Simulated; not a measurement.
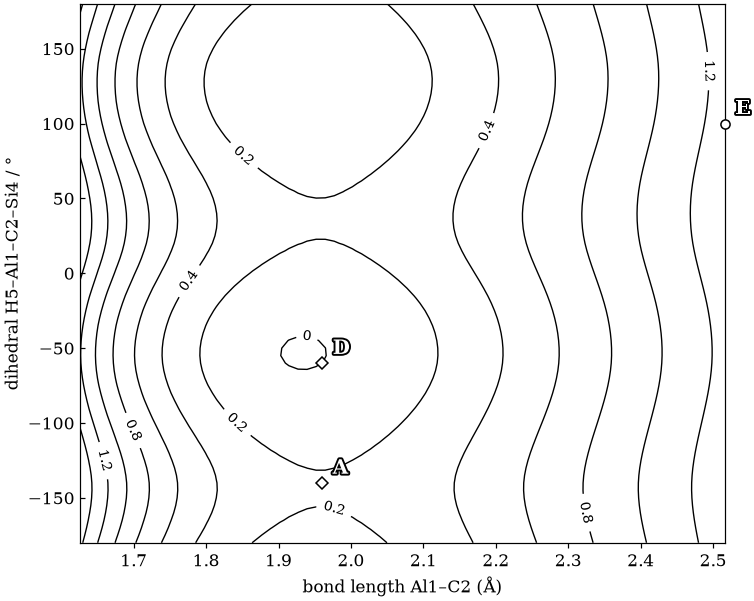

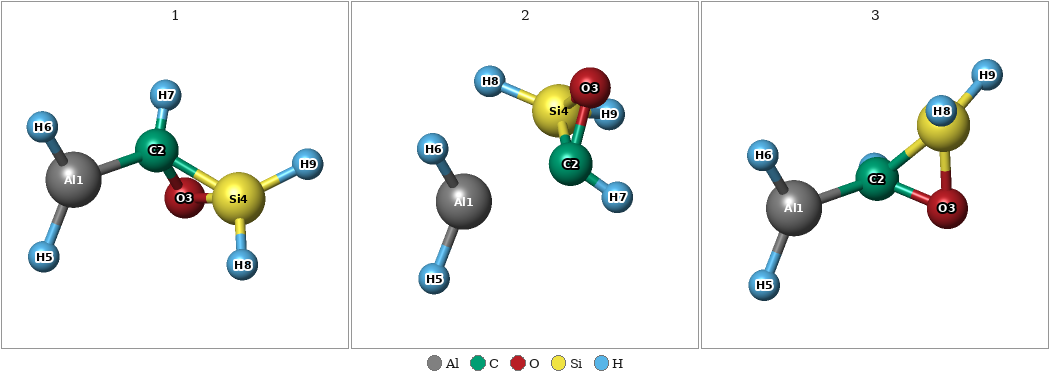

CH₅AlOSi, SMILES [AlH2][CH]1O[SiH2]1. The first coordinate is: bond length Al1–C2; the second: dihedral H5–Al1–C2–Si4. Nothing is relaxed (all other coordinates rigid). The scan uses a 9 × 9 grid. Energies are in eV, from the lowest grid point. Computed with an electronic-structure code, RKS PBE0-D4/def2-TZVP.

Drawn: contour lines labelled in eV, lettered points. Between grid points the surface is interpolated. The numbered pictures are the structures at these points, in random order.

### Which structure belongs to which point?

A is structure 3: bond length Al1–C2 = 1.960 Å, dihedral H5–Al1–C2–Si4 = −140°, 0.21 eV; D is structure 1: bond length Al1–C2 = 1.960 Å, dihedral H5–Al1–C2–Si4 = −60°, 0.00 eV; E is structure 2: bond length Al1–C2 = 2.516 Å, dihedral H5–Al1–C2–Si4 = 100°, 1.28 eV.

Timing: the run behind this (9 atoms in its input) needed 12 min of wall time on one thread of Arm Neoverse V1. The host was shared with other jobs. The program was a development build.
